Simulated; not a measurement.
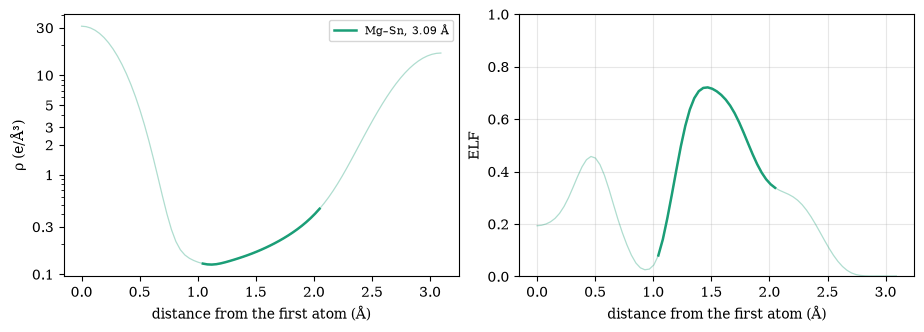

The picture shows: Mg₂Sn. Valence electron density and electron localisation function along straight lines between neighbouring atoms. Thin, pale parts lie inside the atomic spheres.

Space group Fm-3m; started from the antifluorite prototype, which need not be the ambient phase; changed on purpose from its base cell (hydrostatic strain +5.7%); computed pressure about −5 GPa in this cell.

These are results of an electronic-structure code, DFT, HSE06, plane waves, PAW, not measurements.

In a PAW calculation such maps are meaningful between the atoms, not at the nuclei.

Question: What can be read from the curves?

Answer: Mg–Sn (3.09 Å): the density is about 0.18 e/Å³ at the midpoint, with its minimum of 0.13 e/Å³ about 1.1 Å from Mg; the ELF peaks at about 0.70 in the valence shell of Sn, 1.6 Å from its nucleus, and is about 0.70 at the midpoint.

Run time: the HSE06 single point behind this (3 atoms in its input) took 36 s (wall time) on 4 threads of Arm Neoverse N1. The host was shared, so the time is rough. The program was a development build.
